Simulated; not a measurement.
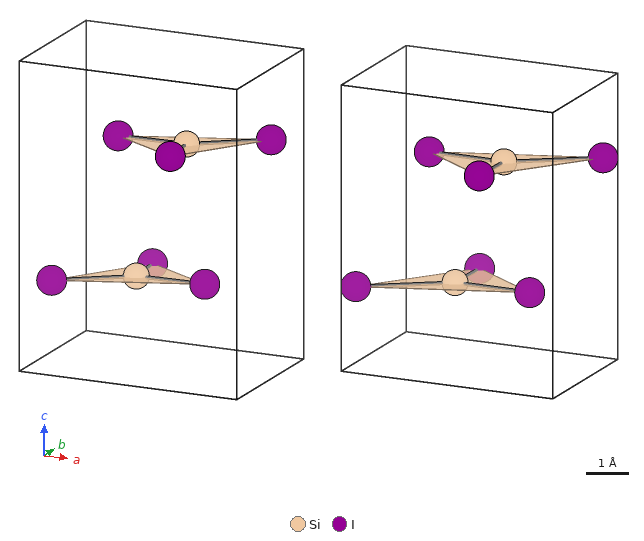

Two geometries of a crystal of SiI$_{3}$ (a generated structure, set up in P6_3/m), drawn at one scale. One is the start of a relaxation, the other its converged end. The picture is a polyhedral view of the cell of the calculation, seen slightly off an axis.

Computed with DFT, PAW plane waves, PBEsol. Set-up: plane-wave cutoff 420 eV; k-point mesh 6 × 6 × 5; occupations fermi dirac; smearing width 0.0679 eV; no spin polarisation; cell and atoms relaxed; at most 80 steps.

Which geometry has the lower energy?

The right one is the relaxed one. The start is a swapped structure. The energy falls by 410 meV per atom in 6 accepted moves (7 points after the start). Largest force component: 4.5 eV/Å at the start, 0.0016 eV/Å at the end. Pressure: 8.59 GPa at the start and 0.00 GPa at the end. At 1 point the geometry stayed and the basis and grid were re-selected for the new cell (energy shift of 0.6 meV per atom at most each time). The largest moves relative to the cell, 0.41 Å, are those of I atoms. Si stays in place. Cell: a = b 7.234 → 7.031 Å (−2.8 %), c 7.620 → 7.031 Å (−7.7 %). Volume −12.8 %. Near-neighbour distances that change, for instance: I–Si 2.186 → 2.514 Å. The space group stays P6_3/m (No. 176). The run took 4.4 min on 2 threads of Arm Neoverse V1 (shared host), peak memory 0.87 GiB.
